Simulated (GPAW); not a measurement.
# Transmission: one Au atom in a K chain

The transmission of one Au atom in a K chain, at zero bias (RPBE in GPAW, DZP basis). The grey steps count the channels that the perfect lead has open at each energy, the most that could pass. The atoms stand where they were built, without relaxation. Spin–orbit coupling is left out. Both spins are treated alike.

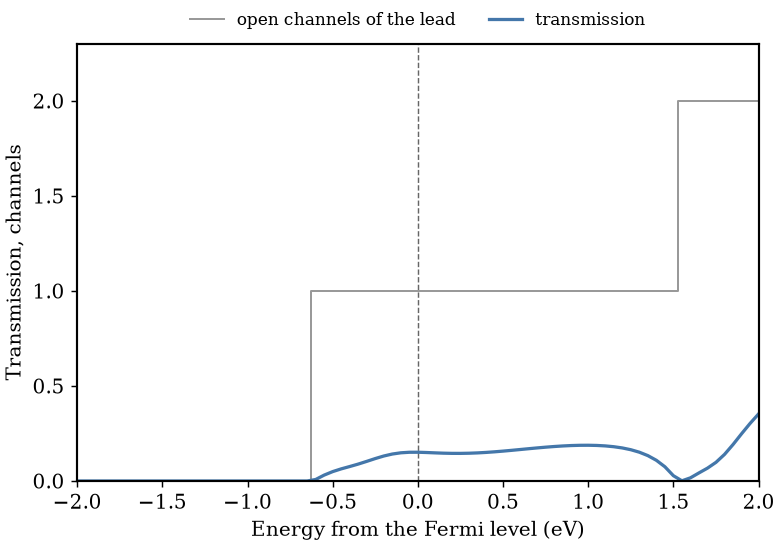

At the Fermi level the lead offers one channel for each spin, of which 0.151 gets through. That makes a conductance of 0.151 G₀ (G₀ = 2e²/h). The leads are straight, evenly spaced chains, which a free chain of such atoms needn't be.

Values given without a source come from calculations.

Run time: 74 s on 2 threads of Arm Neoverse V2, shared host (GPAW, transmission, RPBE, LCAO, K10Au, 11 atoms, k-mesh 1×1×2, basis dzp, transverse mesh 1×1).
